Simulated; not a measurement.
## Stack of 1T-PtSe2 under 1T-SnSe2, shifted by a third of the diagonal in a perpendicular field

Wanted: the out-of-plane response of the stack of 1T-PtSe2 under 1T-SnSe2, shifted by a third of the diagonal. A positive field points along +c.

Calculated with an electronic-structure code; plane-wave DFT, PBE-D3(BJ), built-in PAW.

### Step 1. Starting point

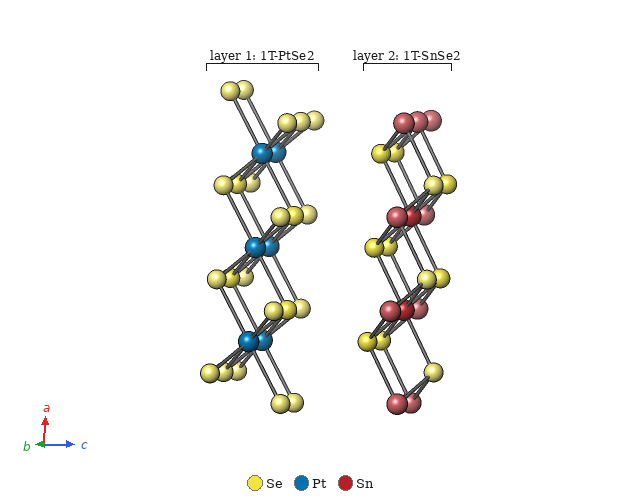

Start, viewed from the side, with the c axis across the page; selenium yellow, platinum blue, tin red. 2×1×1 cells are drawn. Some periodic images of atoms are drawn too.

The cell holds 6 atoms: 4 Se, 1 Pt and 1 Sn. Cell: a = 3.810 Å, b = 3.810 Å, c = 45.978 Å, α = 90.0°, β = 90.0°, γ = 120.0°. Regions: layer 1: 1T-PtSe2, 3 atoms (2 Se and 1 Pt); layer 2: 1T-SnSe2, 3 atoms (2 Se and 1 Sn). Vacuum lies along c.

### Step 2. Relaxing the slab

The starting cell is a guess, so the in-plane lattice and the atoms are relaxed first, with the slab cut off from its images along the normal.

The input, input.yaml:

```yaml
crystal:
  lattice:
    - [3.81, 0.0, 0.0]
    - [-1.905, 3.2995567884, 0.0]
    - [0.0, 0.0, 45.9782068401]
  atoms:
    - { symbol: Se, position: [0.6666666667, 0.3333333333, 0.4186766149] }
    - { symbol: Pt, position: [0.0, 0.0, 0.4433374048] }
    - { symbol: Se, position: [0.3333333333, 0.6666666667, 0.4679981947] }
    - { symbol: Se, position: [0.0, 0.0, 0.5354214418] }
    - { symbol: Sn, position: [0.3333333333, 0.6666666667, 0.5583724134] }
    - { symbol: Se, position: [0.6666666667, 0.3333333333, 0.5813233851] }
  periodic: [true, true, false]
kpoints:
  mp_grid: { grid: [12, 12, 1] }
hamiltonian:
  xc: pbe
  dispersion: d3bj
scf:
  occupations: { method: fermi_dirac, width: 0.05 }
  convergence: { dr2_threshold: 1.0e-09 }
relax:
  f_tol: 0.004
  max_steps: 90
  cell: {}
output:
  write_potential: true
  write_density: true
  volumetric_format: npy
```

The run is started by

```console
$ dft run input.yaml --threads 4 --pin off --max-ram 8192MiB --backend cpu --events-out ev --progress --plain --runs-dir out
```

Numbers of over 12 decimals in the logs are rounded to 6 here.

The program printed:

```text
Warning: relax.cell: scf.convergence.dr2_threshold = 1e-9 eV is looser than the 1.9640724379e-10 eV advised for a relaxation that steers and ends on the stress (1e-10 eV for each atom of the cell: 6, times the square of relax.cell.stress_2d_tol = 0.05 N/m over 17.5 Å (the atoms' height at the walk's start and 5 Å past either face), 2.861e-2 GPa, over a crystal's default 0.05). What an SCF threshold leaves in a stress goes as its square root, and in the free energy as the threshold itself, and one threshold admits the most on a small cell: [figures from the program's tests cut] Set scf.convergence.dr2_threshold to 1.9640724379e-10 eV or tighter. [rest of the remark cut]
Engine: dft, x86_64-unknown-linux-gnu
Pseudopotentials: kind: paw
Pseudopotential: Se, paw, valence charge 16, recommended cutoff 420 eV (normal), Se.paw
Pseudopotential: Pt, paw, valence charge 18, recommended cutoff 420 eV (normal), Pt.paw
Pseudopotential: Sn, paw, valence charge 14, recommended cutoff 420 eV (normal), Sn.paw
Functional definition: PBE
  parameter kappa = 0.804
  parameter beta = 0.066725
  exchange = pbe_x(kappa = kappa, mu = beta*pi^2/3)
  correlation = pbe_c(beta = beta)
Crystal: 6 atoms, lattice volume = 578.006 Å³
Basis set: ecut = 420 eV, 11301 PW (Γ), exchange–correlation on 54×54×640 points (8 copies of the dense FFT grid, shifted against one another)
Bands: 58, of which v1, the nominal top of the filled ones, is band 48 counted from 1 (47 counted from 0)
Symmetry: 6 space group operations
Space group: P3m1 (ITA 156), of the structure as read, at distance tolerance 8.3e-5 Å
k-points: 19 of 144 (time reversal used)
Non-local potential: Se, projectors of the file, l = 0: 2, l = 1: 2, l = 2: 3, l = 3: 1
Non-local potential: Pt, projectors of the file, l = 0: 3, l = 1: 2, l = 2: 2, l = 3: 1
Non-local potential: Sn, projectors of the file, l = 0: 2, l = 1: 2, l = 2: 2, l = 3: 2
PAW form: soft (Blöchl's): semilocal exchange-correlation on the pseudo side does not see the compensation charge
PAW one-centre angular grid: Se, 590 points (default); XC on 64 Gauss nodes
PAW one-centre angular grid: Pt, 590 points (default); XC on 64 Gauss nodes
PAW one-centre angular grid: Sn, 590 points (default); XC on 64 Gauss nodes
Initial density: superposition of atomic densities (neutral atoms: chi_scale 0, normalization atom), corrected by the library's trained network
Initial wavefunctions: pseudopotential atomic-orbital guess
Functional: x = pbe(κ = 0.804, μ = 0.219515), c = pbe(β = 0.066725)
SCF iter   1: F=—  HF=-40424.189083 eV  |F-HF|=—  |Δ(HF+E_count)|=         —  Δρ=1.79e-3  dr2=3.90e-2  ethr=1.77e-3  ⟨swp⟩=16.9  Hψ=6963  notcnv=0  defer=24
preconditioner: auto → Resta (q_TF=auto, 2.023 Å⁻¹)  ε∞=1.8  [insulator: Δε(μ)=0.721 eV  Ē_g=10.409 eV  σ=0.050 eV  W_gap=1.00  n_scr=82 (ndim 8)  ℏωp=9.5 eV  f_vac=0.761  D(μ)=0.00/eV (n_scr^D=0)  ε∞_Penn≈1.8  vacuum switching on, ρ_ref=7.9e-3 e/Å³]
SCF iter   2: F=—  HF=-40424.188702 eV  |F-HF|=—  |Δ(HF+E_count)|=   3.80e-4  Δρ=1.07e-3  dr2=4.04e-2  ethr=4.06e-5  ⟨swp⟩=3.8  Hψ=2845  notcnv=0  defer=63
SCF iter   3: F=—  HF=-40424.187451 eV  |F-HF|=—  |Δ(HF+E_count)|=   1.25e-3  Δρ=7.47e-4  dr2=2.81e-2  ethr=4.06e-5  ⟨swp⟩=3.3  Hψ=1689  notcnv=0  defer=63
SCF iter   4: F=—  HF=-40424.185415 eV  |F-HF|=—  |Δ(HF+E_count)|=   2.04e-3  Δρ=3.57e-4  dr2=3.58e-3  ethr=2.93e-5  ⟨swp⟩=2.9  Hψ=1571  notcnv=0  defer=63
SCF iter   5: F=—  HF=-40424.185040 eV  |F-HF|=—  |Δ(HF+E_count)|=   3.75e-4  Δρ=1.63e-4  dr2=3.08e-4  ethr=3.73e-6  ⟨swp⟩=2.9  Hψ=1698  notcnv=0  defer=62
SCF iter   6: F=—  HF=-40424.185122 eV  |F-HF|=—  |Δ(HF+E_count)|=   8.21e-5  Δρ=5.18e-5  dr2=1.27e-5  ethr=3.20e-7  ⟨swp⟩=3.2  Hψ=1929  notcnv=0  defer=62
SCF iter   7: F=—  HF=-40424.185102 eV  |F-HF|=—  |Δ(HF+E_count)|=   2.00e-5  Δρ=2.76e-5  dr2=6.53e-6  ethr=1.32e-8  ⟨swp⟩=3.7  Hψ=2329  notcnv=0  defer=62
SCF iter   8: F=—  HF=-40424.185200 eV  |F-HF|=—  |Δ(HF+E_count)|=   9.75e-5  Δρ=1.05e-5  dr2=1.02e-6  ethr=6.81e-9  ⟨swp⟩=2.7  Hψ=1561  notcnv=0  defer=62
SCF iter   9: F=—  HF=-40424.185200 eV  |F-HF|=—  |Δ(HF+E_count)|=   2.26e-7  Δρ=3.86e-6  dr2=9.21e-8  ethr=1.06e-9  ⟨swp⟩=3.1  Hψ=1807  notcnv=0  defer=62
SCF iter  10: F=—  HF=-40424.185200 eV  |F-HF|=—  |Δ(HF+E_count)|=   1.55e-7  Δρ=1.02e-6  dr2=8.83e-9  ethr=9.60e-11  ⟨swp⟩=3.0  Hψ=1948  notcnv=0  defer=62
SCF iter  11: F=-40424.185200 eV  HF=-40424.185200 eV  |F-HF|=6.11e-10  |Δ(HF+E_count)|=   2.49e-8  Δρ=2.85e-7  dr2=6.84e-10  ethr=1.04e-12  ⟨swp⟩=10.2  Hψ=9058  notcnv=0
SCF 1 converged in 11 iterations: F = -40424.185200 eV  dr2 = 6.84e-10
  greatest PAW one-centre occupation: 1.000 electrons in one spin orbital (limit 2), on the Pt atom at site 1 (counted from 0), in its partial waves of l = 0
relax step   1: F+E_penalty+E_count = -40424.18520044 eV  Δ(F+E_penalty+E_count) = +0.000e0 eV  max|allowed force component| = 5.980e0 eV/Å  Δτ_max = 0.0000 Å  P = +23.999 N/m  Ω = 578.006 Å³  fix = [c, alpha, beta]  reactions: c +0.000 N/m  (11 SCF iters, accepted)
Crystal: 6 atoms, lattice volume = 587.133 Å³
Basis set: ecut = 420 eV, 11445 PW (Γ), exchange–correlation on 54×54×640 points (8 copies of the dense FFT grid, shifted against one another)
Initial density: handed on by an earlier stage of this run
Initial wavefunctions: those handed on with the density
iter 1 solved again at ethr=1.06e-4 eV; its pass at ethr=3.10e-3 eV (dr2=1.02e-1 eV) is discarded
SCF iter   1: F=—  HF=-40426.363599 eV  |F-HF|=—  |Δ(HF+E_count)|=         —  Δρ=3.73e-3  dr2=1.01e-1  ethr=1.06e-4  ⟨swp⟩=4.6  Hψ=6912  notcnv=0
preconditioner: auto → Resta (q_TF=auto, 2.018 Å⁻¹)  ε∞=1.9  [insulator: Δε(μ)=0.617 eV  Ē_g=10.013 eV  σ=0.050 eV  W_gap=0.99  n_scr=94 (ndim 8)  ℏωp=9.4 eV  f_vac=0.756  D(μ)=0.01/eV (n_scr^D=0)  ε∞_Penn≈1.9  vacuum switching on, ρ_ref=7.3e-3 e/Å³]
SCF iter   2: F=—  HF=-40426.347111 eV  |F-HF|=—  |Δ(HF+E_count)|=   1.65e-2  Δρ=2.05e-3  dr2=6.28e-2  ethr=1.05e-4  ⟨swp⟩=4.7  Hψ=2332  notcnv=0  defer=7
preconditioner: auto → LDOS  [insulator: Δε(μ)=0.411 eV  Ē_g=9.979 eV  σ=0.050 eV  W_gap=0.96  n_scr=94 (ndim 8)  ℏωp=9.4 eV  f_vac=0.756  D(μ)=0.08/eV (n_scr^D=2)  ε∞_Penn≈1.9  β→1.0]
SCF iter   3: F=—  HF=-40426.346413 eV  |F-HF|=—  |Δ(HF+E_count)|=   6.99e-4  Δρ=1.44e-3  dr2=4.22e-2  ethr=6.54e-5  ⟨swp⟩=3.3  Hψ=1995  notcnv=0  defer=54
SCF iter   4: F=—  HF=-40426.341188 eV  |F-HF|=—  |Δ(HF+E_count)|=   5.22e-3  Δρ=3.02e-4  dr2=1.85e-3  ethr=4.40e-5  ⟨swp⟩=2.9  Hψ=1818  notcnv=0  defer=59
[...]
relax step   4: F+E_penalty+E_count = -40427.64385935 eV  Δ(F+E_penalty+E_count) = -2.958e-1 eV  max|allowed force component| = 2.501e-1 eV/Å  Δτ_max = 0.1942 Å  P = -0.454 N/m  Ω = 576.062 Å³  energy of the carried Pulay correction = +1.562e-4 eV  fix = [c, alpha, beta]  reactions: c -0.000 N/m  (12 SCF iters, accepted)
[...]
relax step   5: F+E_penalty+E_count = -40427.67750375 eV  Δ(F+E_penalty+E_count) = -3.364e-2 eV  max|allowed force component| = 8.598e-2 eV/Å  Δτ_max = 0.1909 Å  P = -0.693 N/m  Ω = 570.354 Å³  energy of the carried Pulay correction = +6.178e-4 eV  fix = [c, alpha, beta]  reactions: c -0.000 N/m  (11 SCF iters, accepted)
[...]
relax step   6: F+E_penalty+E_count = -40427.67952263 eV  Δ(F+E_penalty+E_count) = -2.019e-3 eV  max|allowed force component| = 9.148e-2 eV/Å  Δτ_max = 0.0298 Å  P = -0.084 N/m  Ω = 565.692 Å³  energy of the carried Pulay correction = +9.983e-4 eV  fix = [c, alpha, beta]  reactions: c -0.000 N/m  (9 SCF iters, accepted)
[...]
relax step   7: F+E_penalty+E_count = -40427.68031915 eV  Δ(F+E_penalty+E_count) = -7.965e-4 eV  max|allowed force component| = 1.447e-2 eV/Å  Δτ_max = 0.0095 Å  P = +0.057 N/m  Ω = 566.442 Å³  energy of the carried Pulay correction = +9.369e-4 eV  fix = [c, alpha, beta]  reactions: c +0.000 N/m  (8 SCF iters, accepted)
[...]
relax step   8: F+E_penalty+E_count = -40427.68033709 eV  Δ(F+E_penalty+E_count) = -1.795e-5 eV  max|allowed force component| = 1.716e-3 eV/Å  Δτ_max = 0.0020 Å  P = +0.002 N/m  Ω = 566.536 Å³  energy of the carried Pulay correction = +9.292e-4 eV  fix = [c, alpha, beta]  reactions: c +0.000 N/m  (8 SCF iters, accepted)
Initial wavefunctions: pseudopotential atomic-orbital guess (no wavefunctions were taken with the density)
iter 1 solved again at ethr=5.74e-7 eV; its pass at ethr=3.10e-3 eV (dr2=5.51e-4 eV) is discarded
SCF iter   1: F=—  HF=-40427.679629 eV  |F-HF|=—  |Δ(HF+E_count)|=         —  Δρ=1.48e-5  dr2=2.20e-7  ethr=5.74e-7  ⟨swp⟩=6.2  Hψ=10672  notcnv=0
eigensolver tolerance schedule: the retry pair's looser diagonalisation over-reported the residual by 2503.77 of it (diagonalisation noise at 0.86 of the residual, at the tolerance the schedule requests for it); recorded, not acted on — ethr = c·dr2/N_el stays at c = 1.0e-1
preconditioner: auto → LDOS  [insulator: Δε(μ)=0.335 eV  Ē_g=9.576 eV  σ=0.050 eV  W_gap=0.92  n_scr=82 (ndim 8)  ℏωp=9.6 eV  f_vac=0.739  D(μ)=0.12/eV (n_scr^D=2)  ε∞_Penn≈2.0  β→1.0]
SCF iter   2: F=—  HF=-40427.679736 eV  |F-HF|=—  |Δ(HF+E_count)|=   1.07e-4  Δρ=6.05e-6  dr2=1.74e-7  ethr=2.29e-10  ⟨swp⟩=5.1  Hψ=3642  notcnv=0
SCF iter   3: F=—  HF=-40427.679736 eV  |F-HF|=—  |Δ(HF+E_count)|=   8.20e-8  Δρ=3.11e-6  dr2=1.06e-7  ethr=1.81e-10  ⟨swp⟩=2.6  Hψ=2030  notcnv=0
SCF iter   4: F=—  HF=-40427.679736 eV  |F-HF|=—  |Δ(HF+E_count)|=   1.07e-8  Δρ=1.28e-6  dr2=1.71e-8  ethr=1.10e-10  ⟨swp⟩=3.0  Hψ=1746  notcnv=0
SCF iter   5: F=—  HF=-40427.679736 eV  |F-HF|=—  |Δ(HF+E_count)|=   1.18e-9  Δρ=3.29e-7  dr2=1.02e-9  ethr=1.04e-12  ⟨swp⟩=16.9  Hψ=9587  notcnv=0
SCF iter   6: F=—  HF=-40427.679736 eV  |F-HF|=—  |Δ(HF+E_count)|=  8.00e-11  Δρ=1.67e-7  dr2=1.13e-9  ethr=1.04e-12  ⟨swp⟩=10.1  Hψ=6346  notcnv=0
SCF iter   7: F=-40427.679736 eV  HF=-40427.679736 eV  |F-HF|=9.39e-10  |Δ(HF+E_count)|=  2.91e-10  Δρ=5.99e-8  dr2=1.08e-10  ethr=1.04e-12  ⟨swp⟩=7.9  Hψ=6146  notcnv=0
SCF 9 converged in 7 iterations: F = -40427.679736 eV  dr2 = 1.08e-10
relax step   9: F+E_penalty+E_count = -40427.67973626 eV  Δ(F+E_penalty+E_count) = +6.008e-4 eV  max|allowed force component| = 1.717e-3 eV/Å  Δτ_max = 0.0000 Å  P = -0.019 N/m  Ω = 566.536 Å³  fix = [c, alpha, beta]  reactions: c -0.000 N/m  stress off target by 1.85e-2 N/m on what of the cell is left free  SCF on the basis re-selected at this cell (its energy is not comparable with the rows above)  (7 SCF iters)
basis re-selected at this cell: Δ(F+E_penalty+E_count) = +6.008e-4 eV, ΔP = -0.021 N/m vs the last step (what re-selecting the basis moved, of the pressure what is left beyond the Pulay correction that the steps carried, after the strain that the cell walked since its last selection, with what the two solves' SCF thresholds leave and, on support functions, any second-order correction that the steps lacked; it is no m [...]
WARN: The input density's exchange-correlation potential varies sharply where the density is thin. Do not read a vacuum level from v_tot or v_xc, or from such a field of the output density. On a cell that repeats whose density bears no net charge and no dipole along the vacuum's axis use v_es (v_loc + v_h of the components); under efield.dipole_correction with no amplitude use v_es + v_field, which holds any external [...]
SCF converged after 7 iterations
Free energy (F): -40427.679736 eV
Harris-Foulkes:  -40427.679736 eV  (|F-HF|=9.39e-10)
Internal energy: -40427.678281 eV  (E = F + TS)
E sigma→0 (E₀):  -40427.679008 eV
Entropy (-TS):   -0.001456 eV (-0.243 meV/atom)
Fermi energy:    -5.225391 eV
--- Per-component energies (eV) ---
  E_band       = -3347.750203
  E_kinetic    = 1297.765846
  E_local      = -549267.595966  (includes V_loc(G=0)·N_el)
  E_nonlocal   = -2213.059388
  E_hartree    = 273701.484741
  E_xc         = -1059.578106
  E_vxc        = -789.905047  (∫ρ·V_xc dr)
  E_paw        = -21241.449709  (= ΣΔE_a)
  E_vpaw       = 222.079909  (= ΣTr[D̂ρ^β])
  E_aug_tail   = -0.002225  (compensation charges beyond the density's cutoff)
  E_ewald      = 258356.782026
  E_disp       = -2.025498  (pairwise vdW)
  E_smearing   = -0.001456  (= −TS)
  E_closure    = 0.000000  (closes the sum)
  Σ components = -40427.679736   (vs F -40427.679736, Δ=0.00e0)
--- Forces (eV/Å), atoms counted from 1 ---
  atom   1  Se    -0.00000000     0.00000000    -0.00068438
  atom   2  Pt     0.00000000    -0.00000000     0.00006672
  atom   3  Se     0.00000000    -0.00000000     0.00017711
  atom   4  Se     0.00000000    -0.00000000     0.00071713
  atom   5  Sn    -0.00000000     0.00000000    -0.00171733
  atom   6  Se     0.00000000     0.00000000     0.00144002
  max |Σ_I F_I| component: 7.23e-7 eV/Å
--- 2D stress c σ (N/m, compression-positive) ---
       -0.018538       0.000000      -0.000000
        0.000000      -0.018538      -0.000000
       -0.000000      -0.000000      -0.000000
  P = ½ c Tr σ = -0.0185 N/m
--- Band table (eV; the first three rows and the last of 19) ---
  k-point 0: bands = [... 44 lower, -5.9612, -5.9612, -5.7876, -5.7876, -3.8520, -2.8520, -2.8520, -2.5875, ... 6 higher]
  k-point 1: bands = [... 44 lower, -5.9446, -5.9015, -5.7592, -5.6202, -3.6146, -3.2661, -2.9596, -2.1470, ... 6 higher]
  k-point 2: bands = [... 44 lower, -6.0165, -5.9405, -5.7923, -5.4604, -4.1224, -3.4483, -3.1522, -1.7897, ... 6 higher]
  k-point 18: bands = [... 44 lower, -6.9850, -6.7777, -6.7302, -6.6827, -4.3767, -3.9838, -3.6435, -0.9093, ... 6 higher]
  the weakly bound empty levels are not read free of the cell's end (no_gap_told)
--- Relaxed structure (8 steps of the walk, 8 accepted, 1 SCFs on fresh bases) ---
  F+E_penalty+E_count = -40427.67973626 eV   max|allowed force component| = 1.717e-3 eV/Å   (the final SCF, on the basis selected at the relaxed cell)
  cell:  # Å, volume = 566.5363 Å³
    - [3.772007, 0, 0]
    - [-1.886004, 3.266654, 0]
    - [0, 0, 45.9782068401]
  atoms:
    - { symbol: Se, position: [0.666667, 0.333333, 0.411224] }
    - { symbol: Pt, position: [0, 0, 0.439255] }
    - { symbol: Se, position: [0.333333, 0.666667, 0.467145] }
    - { symbol: Se, position: [0, 0, 0.527209] }
    - { symbol: Sn, position: [0.333333, 0.666667, 0.562600] }
    - { symbol: Se, position: [0.666667, 0.333333, 0.597696] }
```

The job ended after 4.9 min (4 threads of Intel Xeon at 2.50GHz (Skylake/Cascade Lake), shared host; peak memory 1.4 GiB; 18 min of CPU time).

Relaxation path:

```
step  energy less that of the first step (eV)  largest force component (eV/Å)  volume (Å³)
   1                                   0.0000                          5.9801       578.01
   2                                  -2.1558                          3.6110       587.13
   3                                  -3.1629                          1.6560       585.77
   4                                  -3.4587                          0.2501       576.06
   5                                  -3.4923                          0.0860       570.35
   6                                  -3.4943                          0.0915       565.69
   7                                  -3.4951                          0.0145       566.44
   8                                  -3.4951                          0.0017       566.54
  9*                                  -3.4945                          0.0017       566.54
```

Relaxation steps marked * repeat the geometry before them on a plane-wave basis chosen anew for their cell, so energy and pressure can jump there.

The run keeps the 6 symmetry operations that it works with, so distortions that break them were not tested.

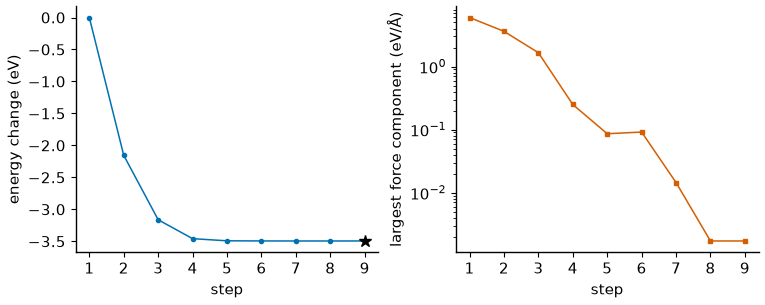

Energy and largest force along the relaxation. Stars mark steps on a basis chosen anew.

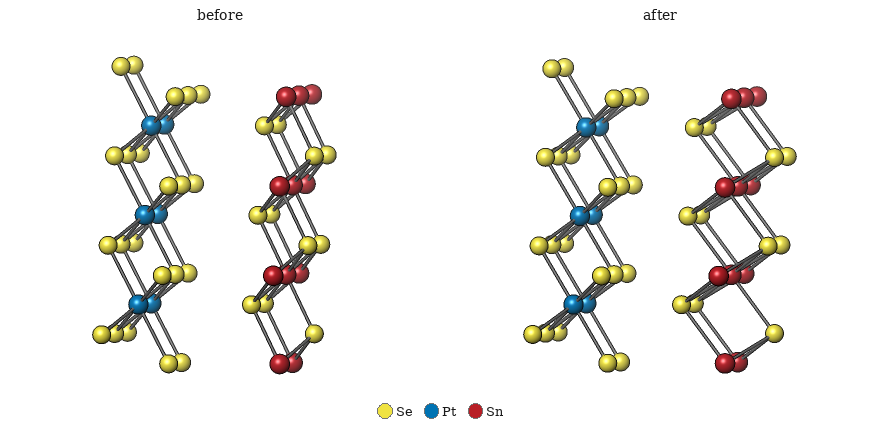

The structure before and after the relaxation, drawn at the same scale.

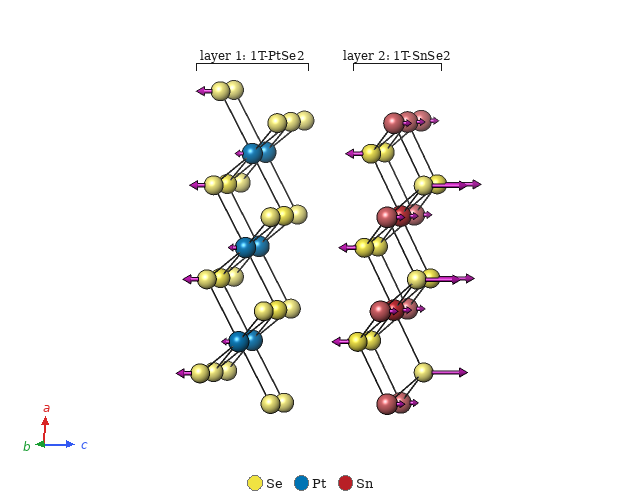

Displacements in the relaxation, exaggerated, measured against the changing cell; the longest in the cell stands for 0.75 Å. 2×1×1 cells are drawn. Some periodic images of atoms are drawn too.

```csv
cell as run,before,after,change
a (Å),3.810,3.772,-1.0 %
b (Å),3.810,3.772,-1.0 %
```

The atoms that moved most (Å, along periodic axes as changes of fractional coordinates times the final cell, across vacuum about the mean position):

```csv
atom,dx,dy,dz,length
Se6,0.000,0.000,0.753,0.753
Se4,0.000,0.000,-0.378,0.378
Se1,0.000,0.000,-0.343,0.343
Sn5,0.000,0.000,0.194,0.194
Pt2,0.000,0.000,-0.188,0.188
Se3,0.000,0.000,-0.039,0.039
```

The relaxed structure:

```cif
data_structure
_symmetry_space_group_name_H-M 'P 1'
_symmetry_Int_Tables_number 1
_cell_length_a 3.7720
_cell_length_b 3.7720
_cell_length_c 45.9782
_cell_angle_alpha 90.000
_cell_angle_beta 90.000
_cell_angle_gamma 120.000
_cell_volume 566.54
loop_
_atom_site_label
_atom_site_type_symbol
_atom_site_fract_x
_atom_site_fract_y
_atom_site_fract_z
_atom_site_occupancy
Se1 Se 0.66667 0.33333 0.41122 1
Pt2 Pt 0.00000 0.00000 0.43926 1
Se3 Se 0.33333 0.66667 0.46714 1
Se4 Se 0.00000 0.00000 0.52721 1
Sn5 Sn 0.33333 0.66667 0.56260 1
Se6 Se 0.66667 0.33333 0.59770 1
```

Numbers from this step:

```
energy at zero smearing : -40427.6790 eV
```

The lattice constant a goes from 3.810 to 3.772 Å.

[end of part 1 of 2]

[Logs are printed without paths, hosts, clocks, repeated set-up lines and the standing remarks that a program may print on its own settings, such as how far it seeks lower states.]

[Hosts, paths, dates, database ids (printed as entryN), source tags and the programs' standing remarks are cut or masked in the printed files.]

[Maps of the electrostatic potential energy from the program leave out the sawtooth potential of an applied field or a dipole correction, so their vacuum need not be flat; planar profiles and work functions include it.]
